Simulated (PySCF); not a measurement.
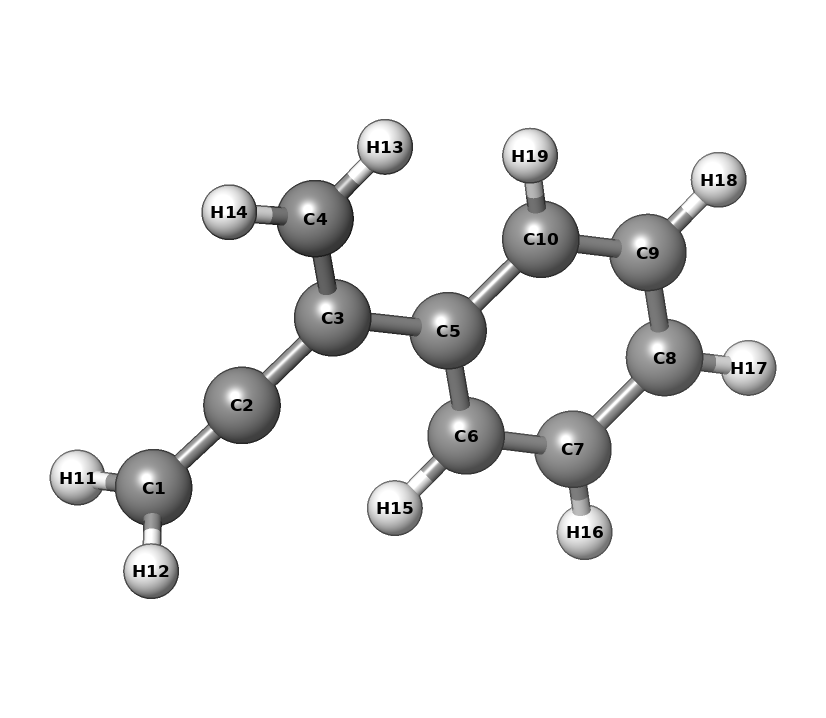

The species is neutral and a spin doublet. The geometry was computed by an optimisation with PBE0-D3(BJ)/def2-SVP. No frequency run is at hand to confirm it as a minimum. Method: UKS B3LYP, IGLO-III on C, pcH-1 on H, non-relativistic (PySCF 2.14.0).

Give the isotropic hyperfine couplings (Fermi-contact term alone) of C1, C2, C3, C4, C5, C6, C7, C8, C9, C10, H11, H12, H13, H14, H15, H16, H17, H18, H19.

| atom | isotope | a_iso (MHz) |
| --- | --- | --- |
| C1 | 13C | −38.5 |
| C2 | 13C | 48.6 |
| C3 | 13C | −48.4 |
| C4 | 13C | 60.8 |
| C5 | 13C | 9.4 |
| C6 | 13C | −3.4 |
| C7 | 13C | 2.7 |
| C8 | 13C | −2.7 |
| C9 | 13C | 2.7 |
| C10 | 13C | −3.8 |
| H11 | 1H | 106.3 |
| H12 | 1H | 105.7 |
| H13 | 1H | −45.8 |
| H14 | 1H | −44.3 |
| H15 | 1H | 2.2 |
| H16 | 1H | −1.2 |
| H17 | 1H | 1.9 |
| H18 | 1H | −1.2 |
| H19 | 1H | 2.1 |

Time and hardware: the PySCF run behind this (19 atoms in its input) took 3.2 min on one thread (processor not recorded).
